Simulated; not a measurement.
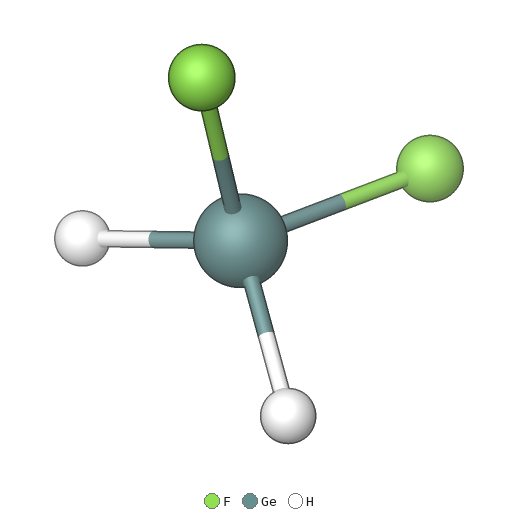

Ball-and-stick drawing of a structure. Every bond is drawn as one stick, whatever its order.

The computed structure is the end point of a PBE0-D4/def2-TZVP optimisation.

**Which formula does it have?**

F₂GeH₂, 5 atoms: 2 fluorine, 1 germanium and 2 hydrogen.

**Give a SMILES string for it.**

[F][GeH2][F]

**What is the point group of this geometry?**

C2v.

**How many atoms are distinct by symmetry?**

3: 2 F, 1 Ge, 2 H.

**Count the bonded pairs by element.**

2 F–Ge, 2 Ge–H.

More results for the same structure follow; atom numbers are the same in all pictures, views and colours differ.

## Geometry

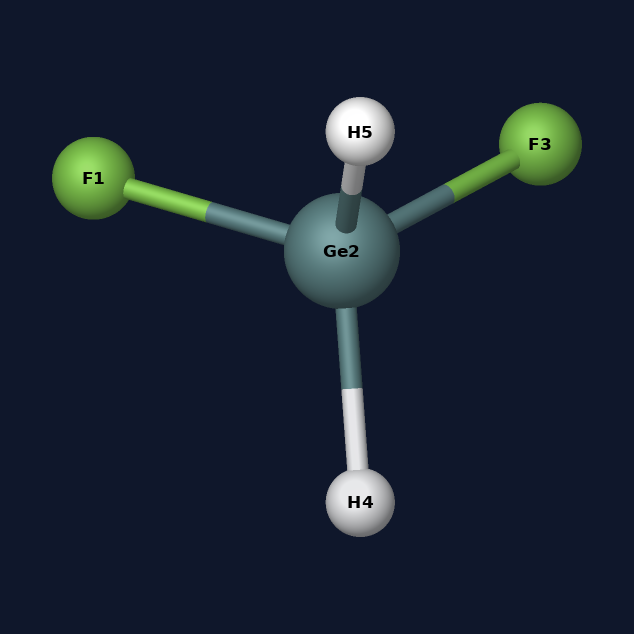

Numbered structure.

Which atoms are bonded, and how long are the bonds?

| bond | length (Å) |
| --- | --- |
| F1–Ge2 | 1.724 |
| Ge2–F3 | 1.724 |
| Ge2–H4 | 1.527 |
| Ge2–H5 | 1.527 |

## Vibrations

Harmonic vibrations computed with RKS PBE0-D4/def2-TZVP at a stationary point of the same level.

**How many vibrational modes are there, and where do they lie?**

9 modes: 239, 590, 637, 722, 727, 809, 856, 2207, 2224 cm⁻¹.

## Levels of theory compared

Program: an electronic-structure code.

At this fixed geometry, give HOMO energy (eV), dipole (D), vertical IP (eV) at these levels: B3LYP-D4/def2-TZVPP; PBE-D4/def2-TZVPP; r2SCAN-D4/def2-TZVPP; ωB97M-V/def2-TZVPP.

```
               level  HOMO energy (eV)  dipole (D)  vertical IP (eV)
 B3LYP-D4/def2-TZVPP             −9.83        2.60             12.62
   PBE-D4/def2-TZVPP             −8.44        2.41             12.04
r2SCAN-D4/def2-TZVPP             −8.87        2.51             12.31
  ωB97M-V/def2-TZVPP            −12.32        2.60             12.83
```

## Charges

The questions are on Mulliken charges. Method: RKS ωB97M-V/def2-TZVPP.

Give the Mulliken charges atom by atom.

| atom | value (e) |
| --- | --- |
| F1 | −0.37 |
| Ge2 | 0.71 |
| F3 | −0.37 |
| H4 | 0.01 |
| H5 | 0.01 |

Mulliken values depend strongly on the basis set and can even reverse the polarity of a bond.

Cost: 10 timed runs behind this (inputs of 5 atoms) needed 1.5 to 23 s of wall time each (median 6.8 s), on 2 threads (processor not recorded). For example: PBE-D4/def2-TZVPP single point, 1.5 s; r2SCAN-D4/def2-TZVPP single point, 2.7 s; wB97M-V/def2-TZVPP single point, 4.6 s; PBE0-D4/def2-TZVP relaxation, 9 s; PBE-D4/def2-TZVPP, 11 s; PBE0-D4/def2-TZVP vibrational analysis, 23 s. Each time covers all that its run computed. The program was a development build.
